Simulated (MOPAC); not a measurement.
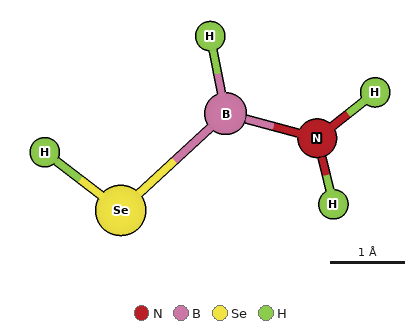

**Figure 1.** The structure as given in the input (ball-and-stick view, seen at a tilt).

# Excited-state calculation, with input and output: BNH4Se (part 1 of 2)

BNH4Se, computed with MNDO, closed shell, in an applied electric field, COSMO solvent dichloromethane (MOPAC 23.2.5).

The geometry comes from this level: GFN2-xTB.

Input (mol.mop)
```
MNDO HCORE PECI FIELD=(0,0,0.1) C.I.=(6,2) EPS=8.93 ++
ROOT=2 MECI SINGLET N**2=2.028 1SCF THREADS=1 AUX(PRECISION=6)
BH4NSe, MNDO

N     -0.972570     0.569300    -0.427550
B      0.023230     0.000970     0.336890
Se     1.476720    -0.934590    -0.551460
H     -1.754320     1.071400    -0.043210
H     -0.995530     0.526610    -1.434500
H      0.009480     0.078310     1.501820
H      2.213000    -1.311990     0.618010
```

Run on 1 thread of Intel Xeon (Granite Rapids), 64 GiB of memory available, shared host.

Run as:
```bash
mopac mol.mop
```

What the program printed
```
MOPAC v23.2.5
MNDO CALCULATION RESULTS

 *  MNDO       - The MNDO Hamiltonian to be used
 *  SINGLET    - SPIN STATE DEFINED AS A SINGLET
 *  FIELD      - AN EXTERNAL ELECTRIC FIELD IS TO BE USED
 *  C.I.=(N,M) - 2 DOUBLY FILLED LEVELS USED IN A C.I. INVOLVING 6 M.O.'S
 *  ROOT       - IN A C.I. CALCULATION, ROOT "2" TO BE OPTIMIZED.
 *  EPS=8.93   - USE COSMO IMPLICIT SOLVATION MODEL
 *  N**2=2.028 - USED IN COSMO-CI
 *  1SCF       - DO 1 SCF AND THEN STOP
 *  PECI       - SINGLE AND PAIRED ELECTRON EXCITATIONS ONLY
 *  THREADS=1  - MULTI-THREADING NOT USED
 *  AUX        - OUTPUT AUXILIARY INFORMATION
 *  HCORE      - PRINT DETAILS OF SUBROUTINE HCORE
 *  MECI       - M.E.C.I. WORKING TO BE PRINTED
MNDO HCORE PECI FIELD=(0,0,0.1) C.I.=(6,2) EPS=8.93 ROOT=2 MECI SINGLET N**2=2.028 1SCF THREADS=1 AUX(PRECISION=6)
 BH4NSe, MNDO

   ATOM   CHEMICAL          X               Y               Z
  NUMBER   SYMBOL      (ANGSTROMS)     (ANGSTROMS)     (ANGSTROMS)

     1       N         -0.97257000  *   0.56930000  *  -0.42755000  *
     2       B          0.02323000  *   0.00097000  *   0.33689000  *
     3      Se          1.47672000  *  -0.93459000  *  -0.55146000  *
     4       H         -1.75432000  *   1.07140000  *  -0.04321000  *
     5       H         -0.99553000  *   0.52661000  *  -1.43450000  *
     6       H          0.00948000  *   0.07831000  *   1.50182000  *
     7       H          2.21300000  *  -1.31199000  *   0.61801000  *

          CARTESIAN COORDINATES

    NO.       ATOM           X           Y           Z

     1         N         -0.9726      0.5693     -0.4276
     2         B          0.0232      0.0010      0.3369
     3        Se          1.4767     -0.9346     -0.5515
     4         H         -1.7543      1.0714     -0.0432
     5         H         -0.9955      0.5266     -1.4345
     6         H          0.0095      0.0783      1.5018
     7         H          2.2130     -1.3120      0.6180

           Empirical Formula: H4 N B Se  =     7 atoms

      MOLECULAR POINT GROUP   :   Cs

 SINGLET STATE CALCULATION

      RHF CALCULATION, NO. OF DOUBLY OCCUPIED LEVELS = 9

 PARAMETER VALUES USED IN THE CALCULATION

  NI    TYPE        VALUE     UNIT

   1  USS     -11.90627600  EV        ONE-CENTER ENERGY FOR S
   1  ZS        1.33196700  AU        ORBITAL EXPONENT  FOR S
   1  BETAS    -6.98906400  EV        BETA PARAMETER    FOR S
   1  ALP       2.54413410  (1/A)     ALPHA PARAMETER   FOR CORE
   1  GSS      12.84800000  EV        ONE-CENTER INTEGRAL (SS,SS)
   1  PO1       1.05897362  BOHR      KLOPMAN-OHNO TERM, SS, L=0
   1  PO7       1.05897362  BOHR      KLOPMAN-OHNO TERM, PP, L=0
   1  PO9       1.05897362  BOHR      KLOPMAN-OHNO TERM, CORE
   1  CORE      1.00000000  E         CORE CHARGE
   1  EHEAT    52.10200000  KCAL/MOL  HEAT OF FORMATION OF THE ATOM (EXP)
   1  EISOL   -11.90627600  EV        TOTAL ENERGY OF THE ATOM (CALC)

   5  USS     -34.54713000  EV        ONE-CENTER ENERGY FOR S
   5  UPP     -23.12169000  EV        ONE-CENTER ENERGY FOR P
   5  ZS        1.50680100  AU        ORBITAL EXPONENT  FOR S
   5  ZP        1.50680100  AU        ORBITAL EXPONENT  FOR P
   5  BETAS    -8.25205400  EV        BETA PARAMETER    FOR S
   5  BETAP    -8.25205400  EV        BETA PARAMETER    FOR P
   5  ALP       2.13499300  (1/A)     ALPHA PARAMETER   FOR CORE
   5  GSS      10.59000000  EV        ONE-CENTER INTEGRAL (SS,SS)
   5  GPP       8.86000000  EV        ONE-CENTER INTEGRAL (PP,PP)
   5  GSP       9.56000000  EV        ONE-CENTER INTEGRAL (SS,PP)
   5  GP2       7.86000000  EV        ONE-CENTER INTEGRAL (PP*,PP*)
   5  HSP       1.81000000  EV        ONE-CENTER INTEGRAL (SP,SP)
   5  DD2       0.95790730  BOHR      CHARGE SEPARATION, SP, L=1
   5  DD3       1.14948876  BOHR      CHARGE SEPARATION, PP, L=2
   5   =        0.81281129  BOHR      USING ORIGINAL MNDO PAPER FORMULA
   5  PO1       1.28476800  BOHR      KLOPMAN-OHNO TERM, SS, L=0
   5  PO2       1.01944710  BOHR      KLOPMAN-OHNO TERM, SP, L=1
   5  PO3       0.89978405  BOHR      KLOPMAN-OHNO TERM, PP, L=2
   5  PO7       1.28476800  BOHR      KLOPMAN-OHNO TERM, PP, L=0
   5  PO9       1.28476800  BOHR      KLOPMAN-OHNO TERM, CORE
   5  CORE      3.00000000  E         CORE CHARGE
   5  EHEAT   135.70000000  KCAL/MOL  HEAT OF FORMATION OF THE ATOM (EXP)
   5  EISOL   -64.31595000  EV        TOTAL ENERGY OF THE ATOM (CALC)

   7  USS     -71.93212200  EV        ONE-CENTER ENERGY FOR S
   7  UPP     -57.17231900  EV        ONE-CENTER ENERGY FOR P
   7  ZS        2.25561400  AU        ORBITAL EXPONENT  FOR S
   7  ZP        2.25561400  AU        ORBITAL EXPONENT  FOR P
   7  BETAS   -20.49575800  EV        BETA PARAMETER    FOR S
   7  BETAP   -20.49575800  EV        BETA PARAMETER    FOR P
   7  ALP       2.86134200  (1/A)     ALPHA PARAMETER   FOR CORE
   7  GSS      13.59000000  EV        ONE-CENTER INTEGRAL (SS,SS)
   7  GPP      12.98000000  EV        ONE-CENTER INTEGRAL (PP,PP)
   7  GSP      12.66000000  EV        ONE-CENTER INTEGRAL (SS,PP)
   7  GP2      11.59000000  EV        ONE-CENTER INTEGRAL (PP*,PP*)
   7  HSP       3.14000000  EV        ONE-CENTER INTEGRAL (SP,SP)
   7  DD2       0.63990367  BOHR      CHARGE SEPARATION, SP, L=1
   7  DD3       0.76788440  BOHR      CHARGE SEPARATION, PP, L=2
   7   =        0.54297627  BOHR      USING ORIGINAL MNDO PAPER FORMULA
   7  PO1       1.00115476  BOHR      KLOPMAN-OHNO TERM, SS, L=0
   7  PO2       0.63747365  BOHR      KLOPMAN-OHNO TERM, SP, L=1
   7  PO3       0.61528501  BOHR      KLOPMAN-OHNO TERM, PP, L=2
   7  PO7       1.00115476  BOHR      KLOPMAN-OHNO TERM, PP, L=0
   7  PO9       1.00115476  BOHR      KLOPMAN-OHNO TERM, CORE
   7  CORE      5.00000000  E         CORE CHARGE
   7  EHEAT   113.00000000  KCAL/MOL  HEAT OF FORMATION OF THE ATOM (EXP)
   7  EISOL  -202.56620100  EV        TOTAL ENERGY OF THE ATOM (CALC)

  34  USS     -49.81173470  EV        ONE-CENTER ENERGY FOR S
  34  UPP     -38.04759110  EV        ONE-CENTER ENERGY FOR P
  34  ZS        0.72429560  AU        ORBITAL EXPONENT  FOR S
  34  ZP        1.92672880  AU        ORBITAL EXPONENT  FOR P
  34  BETAS   -12.46851780  EV        BETA PARAMETER    FOR S
  34  BETAP    -5.17443760  EV        BETA PARAMETER    FOR P
  34  ALP       2.35131550  (1/A)     ALPHA PARAMETER   FOR CORE
  34  GSS      10.35494830  EV        ONE-CENTER INTEGRAL (SS,SS)
  34  GPP       7.36113170  EV        ONE-CENTER INTEGRAL (PP,PP)
  34  GSP       5.28013600  EV        ONE-CENTER INTEGRAL (SS,PP)
  34  GP2       6.18972840  EV        ONE-CENTER INTEGRAL (PP*,PP*)
  34  HSP       0.59965600  EV        ONE-CENTER INTEGRAL (SP,SP)
  34  DD2       0.69523008  BOHR      CHARGE SEPARATION, SP, L=1
  34  DD3       1.55704321  BOHR      CHARGE SEPARATION, PP, L=2
  34   =        1.10099581  BOHR      USING ORIGINAL MNDO PAPER FORMULA
  34  PO1       1.31393154  BOHR      KLOPMAN-OHNO TERM, SS, L=0
  34  PO2       1.31514794  BOHR      KLOPMAN-OHNO TERM, SP, L=1
  34  PO3       1.04597678  BOHR      KLOPMAN-OHNO TERM, PP, L=2
  34  PO7       1.31393154  BOHR      KLOPMAN-OHNO TERM, PP, L=0
  34  PO9       1.31393154  BOHR      KLOPMAN-OHNO TERM, CORE
  34  CORE      6.00000000  E         CORE CHARGE
  34  EHEAT    54.30000000  KCAL/MOL  HEAT OF FORMATION OF THE ATOM (EXP)
  34  EISOL  -165.06375275  EV        TOTAL ENERGY OF THE ATOM (CALC)
  34  FN11     -1.00011210  CORE-CORE VDW MULTIPLIER 1
  34  FN21      2.70432700  CORE-CORE VDW EXPONENT 1
  34  FN31      0.49937720  CORE-CORE VDW POSITION 1

          THE ELECTRIC FIELD IS   0.00000   0.00000   0.10000 VOLTS/ANGSTROM

          ONE-ELECTRON MATRIX FROM HCORE

               S  N  1   PX  N  1   PY  N  1   PZ  N  1    S  B  2   PX  B  2
 ------------------------------------------------------------------------------
  S  N    1-151.912813
 PX  N    1  -4.461529-136.953353
 PY  N    1   2.635194   1.005673-135.882704
 PZ  N    1  -1.697158  -0.406330   0.171126-136.658534
  S  B    2  -4.569358  -2.709265   1.546251  -2.079806-135.405145
 PX  B    2   4.309939   1.009881  -1.978331   2.660981   2.400169-124.006262
 PY  B    2  -2.459799  -1.978331  -1.327367  -1.518694  -1.083285   2.744737
 PZ  B    2   3.308586   2.660981  -1.518694  -0.413714   7.522146  -1.083177
  S Se    3  -2.565008  -0.343874   0.211142   0.017397  -3.056979   0.048976
 PX Se    3   0.644663   0.553284  -0.424068  -0.034940   2.021633   0.800775
 PY Se    3  -0.395830  -0.424068   0.123014   0.021454  -1.301254  -1.283711
 PZ Se    3  -0.032614  -0.034940   0.021454  -0.135600  -1.235590  -1.218933
  S  H    4  -5.867164   4.065398  -2.611111  -1.998715  -0.942139   1.045835
  S  H    5  -5.843800   0.118750   0.220793   5.207964  -0.941413   0.598834
  S  H    6  -0.591294  -0.295330   0.147655  -0.580216  -3.513261   0.044114
  S  H    7  -0.014254  -0.014190   0.008380  -0.004657  -0.433114  -0.509751

              PY  B  2   PZ  B  2    S Se  3   PX Se  3   PY Se  3   PZ Se  3
 ------------------------------------------------------------------------------
 PY  B    2-121.073638
 PZ  B    2   0.487919-122.600572
  S Se    3  -0.031524  -0.029933-111.282785
 PX Se    3  -1.283711  -1.218933   4.231163-100.475584
 PY Se    3  -0.367325   0.784584  -2.721137   2.309619 -98.169851
 PZ Se    3   0.784584  -0.448612  -2.399358   0.533546  -0.414196 -98.253644
  S  H    4  -0.629796   0.223635  -1.254235   0.069829  -0.043353  -0.010984
  S  H    5  -0.308975   1.041235  -1.769791   0.326084  -0.192729   0.116471
  S  H    6  -0.248131  -3.737462  -1.910962   0.346330  -0.239087  -0.484661
  S  H    7   0.305640  -0.065441  -1.904776  -1.609059   0.824766  -2.555748

               S  H  4    S  H  5    S  H  6    S  H  7
 ------------------------------------------------------
  S  H    4-114.816726
  S  H    5  -1.147552-119.191862
  S  H    6  -0.242748  -0.077400-109.721343
  S  H    7  -0.003192  -0.008222  -0.164237-101.616902

          TWO-ELECTRON MATRIX IN HCORE

 13.5900  0.0000 12.6600  0.0000  0.0000 12.6600  0.0000  0.0000  0.0000 12.6600
  0.0000  3.1400  0.0000  0.0000  0.0000  0.0000  0.0000  0.0000  0.0000  0.0000
 12.6600  0.0000 12.9800  0.0000  0.0000 11.5900  0.0000  0.0000  0.0000 11.5900
  0.0000  0.0000  0.0000  3.1400  0.0000  0.0000  0.0000  0.0000  0.0000  0.0000
  0.0000  0.0000  0.0000  0.0000  0.6950  0.0000  0.0000  0.0000  0.0000  0.0000
 12.6600  0.0000 11.5900  0.0000  0.0000 12.9800  0.0000  0.0000  0.0000 11.5900
  0.0000  0.0000  0.0000  0.0000  0.0000  0.0000  3.1400  0.0000  0.0000  0.0000
  0.0000  0.0000  0.0000  0.0000  0.0000  0.0000  0.0000  0.6950  0.0000  0.0000
  0.0000  0.0000  0.0000  0.0000  0.0000  0.0000  0.0000  0.0000  0.6950  0.0000
 12.6600  0.0000 11.5900  0.0000  0.0000 11.5900  0.0000  0.0000  0.0000 12.9800
  7.8530  0.9700  7.8600 -0.5536 -0.1301  7.7064  0.7447  0.1749 -0.0998  7.7664
 -1.3715 -0.0786 -1.1820  0.3132  0.0498 -1.2856 -0.4213 -0.0670  0.0919 -1.3409
  7.8611  0.6727  7.6235 -0.6305 -0.0899  7.6833  0.8481  0.1209 -0.1425  7.7690
  0.7828  0.3132  0.8144  0.2915  0.0542  0.5938  0.2404  0.0919  0.0416  0.7653
 -0.2625 -0.0665 -0.2094 -0.1077 -0.0249 -0.1408 -0.1457 -0.0414 -0.0198 -0.2633
  7.5510  0.8806  7.5421 -0.2559 -0.0213  7.3510  0.6760  0.1574 -0.0164  7.4579
 -1.0529 -0.4213 -1.0955  0.2404  0.0919 -0.9869  0.1468 -0.0011  0.0006 -0.8412
  0.3531  0.0894  0.2817 -0.1457 -0.0414  0.3181 -0.0201 -0.0000 -0.0121  0.2255
 -0.2015 -0.1457 -0.2342 -0.0827 -0.0198 -0.1081  0.0115 -0.0121 -0.0143 -0.1287
  7.6722  0.9682  7.6830 -0.5526 -0.1438  7.5131  0.4115  0.0647 -0.0369  7.4382
 10.5900  0.0000  9.5600  0.0000  0.0000  9.5600  0.0000  0.0000  0.0000  9.5600
  0.0000  1.8100  0.0000  0.0000  0.0000  0.0000  0.0000  0.0000  0.0000  0.0000
  9.5600  0.0000  8.8600  0.0000  0.0000  7.8600  0.0000  0.0000  0.0000  7.8600
  0.0000  0.0000  0.0000  1.8100  0.0000  0.0000  0.0000  0.0000  0.0000  0.0000
  0.0000  0.0000  0.0000  0.0000  0.5000  0.0000  0.0000  0.0000  0.0000  0.0000
  9.5600  0.0000  7.8600  0.0000  0.0000  8.8600  0.0000  0.0000  0.0000  7.8600
  0.0000  0.0000  0.0000  0.0000  0.0000  0.0000  1.8100  0.0000  0.0000  0.0000
  0.0000  0.0000  0.0000  0.0000  0.0000  0.0000  0.0000  0.5000  0.0000  0.0000
  0.0000  0.0000  0.0000  0.0000  0.0000  0.0000  0.0000  0.0000  0.5000  0.0000
  9.5600  0.0000  7.8600  0.0000  0.0000  7.8600  0.0000  0.0000  0.0000  8.8600
  4.6052  0.4219  4.6455 -0.2591 -0.0497  4.5951 -0.0213 -0.0041  0.0025  4.5647
 -0.4280 -0.0612 -0.4314  0.0747  0.0167 -0.4306  0.0062  0.0014 -0.0012 -0.4160
  4.7775  0.4488  4.8116 -0.3342 -0.0695  4.7759 -0.0275 -0.0057  0.0044  4.7222
  0.2628  0.0747  0.2793  0.0145 -0.0030  0.2500 -0.0038 -0.0012  0.0002  0.2554
 -0.1991 -0.0720 -0.2155  0.0144  0.0111 -0.1866  0.0051  0.0019 -0.0007 -0.1877
  4.5754  0.4416  4.6277 -0.2125 -0.0407  4.5517 -0.0223 -0.0049  0.0021  4.5318
  0.0217  0.0062  0.0230 -0.0038 -0.0012  0.0218  0.0601  0.0116 -0.0071  0.0199
 -0.0164 -0.0059 -0.0178  0.0051  0.0019 -0.0169 -0.0473 -0.0116  0.0091 -0.0139
  0.0101  0.0051  0.0118 -0.0007 -0.0007  0.0094  0.0291  0.0091 -0.0024  0.0086
  4.4540  0.3798  4.4851 -0.2332 -0.0417  4.4428 -0.0144 -0.0019  0.0012  4.4237
  6.0483  0.8801  6.1075 -0.5665 -0.1707  5.9521 -0.5379 -0.1621  0.1043  5.9413
 -0.5724 -0.0474 -0.5028  0.1580  0.0369 -0.5606  0.1500  0.0350 -0.0479 -0.5556
  6.1329  0.6837  5.9676 -0.6515 -0.1407  6.0201 -0.6186 -0.1336  0.1489  6.0047
  0.3685  0.1580  0.4068  0.0964  0.0141  0.2777 -0.0966 -0.0479 -0.0086  0.3576
 -0.2715 -0.0793 -0.2291 -0.0452 -0.0112 -0.1572  0.1131  0.0436  0.0006 -0.2551
  5.8858  0.8439  5.9397 -0.3317 -0.0688  5.6965 -0.5157 -0.1631  0.0421  5.7725
  0.3499  0.1500  0.3862 -0.0966 -0.0479  0.3426  0.1064  0.0190 -0.0123  0.2607
 -0.2578 -0.0753 -0.2176  0.1131  0.0436 -0.2470 -0.0569 -0.0158  0.0056 -0.1445
  0.1659  0.1131  0.2029  0.0276  0.0006  0.0961  0.0366  0.0056 -0.0107  0.0930
  5.8686  0.8321  5.9186 -0.5356 -0.1667  5.7669 -0.3078 -0.0606  0.0390  5.6825
 10.3549  0.0000  5.2801  0.0000  0.0000  5.2801  0.0000  0.0000  0.0000  5.2801
  0.0000  0.5997  0.0000  0.0000  0.0000  0.0000  0.0000  0.0000  0.0000  0.0000
  5.2801  0.0000  7.3611  0.0000  0.0000  6.1897  0.0000  0.0000  0.0000  6.1897
  0.0000  0.0000  0.0000  0.5997  0.0000  0.0000  0.0000  0.0000  0.0000  0.0000
  0.0000  0.0000  0.0000  0.0000  0.5857  0.0000  0.0000  0.0000  0.0000  0.0000
  5.2801  0.0000  6.1897  0.0000  0.0000  7.3611  0.0000  0.0000  0.0000  6.1897
  0.0000  0.0000  0.0000  0.0000  0.0000  0.0000  0.5997  0.0000  0.0000  0.0000
  0.0000  0.0000  0.0000  0.0000  0.0000  0.0000  0.0000  0.5857  0.0000  0.0000
  0.0000  0.0000  0.0000  0.0000  0.0000  0.0000  0.0000  0.0000  0.5857  0.0000
  5.2801  0.0000  6.1897  0.0000  0.0000  6.1897  0.0000  0.0000  0.0000  7.3611
  9.7095 -1.5424  9.7000  0.9906 -0.2732  9.4501  0.7583 -0.2091  0.1343  9.3775
  5.8844 -0.9837  6.0426  0.5924 -0.2076  5.8228 -0.2103  0.0737 -0.0444  5.7136
  3.5668 -0.2617  3.6480  0.1625 -0.0952  3.5538  0.0412 -0.0241  0.0150  3.4985
 12.8480  9.6977 -0.0451  9.2650 -0.0839  0.0007  9.2659 -1.9784  0.0160  0.0297
  9.9660  5.8834 -0.5635  5.8101  0.2907 -0.0584  5.7270 -0.9798  0.1967 -0.1015
  6.0390  4.4221 -0.3823  4.5553  0.2259 -0.1587  4.3806 -0.1365  0.0959 -0.0567
  4.3210  7.1426 12.8480  5.8224  0.3533  5.7831 -0.1766 -0.0221  5.7500  0.6941
  0.0868 -0.0434  5.9094  8.4536 -0.0238  7.8812  0.1337 -0.0007  7.8850  2.0132
 -0.0102  0.0576  8.7487  4.8075 -0.2916  4.7794  0.2013 -0.0997  4.7038  0.4081
 -0.2021  0.1395  4.9178  5.1757  4.3242 12.8480  3.6034  0.2541  3.6225 -0.1500
 -0.0225  3.5977  0.0834  0.0125 -0.0074  3.5885  5.0482  0.7475  5.1669 -0.4482
 -0.1412  5.0160  0.0960  0.0302 -0.0181  4.9352  7.5589  0.5616  7.2146 -0.2879
 -0.1459  7.0047  0.8920  0.4522 -0.2318  7.6481  2.9952  3.2911  4.8471 12.8480

          ONE-ELECTRON MATRIX FROM HCORE
```

The MOPAC run behind this (7 atoms in its input) needed 0.04 s (wall time) on one thread of Intel Xeon 6975P-C (Granite Rapids). The machine was shared with other jobs.
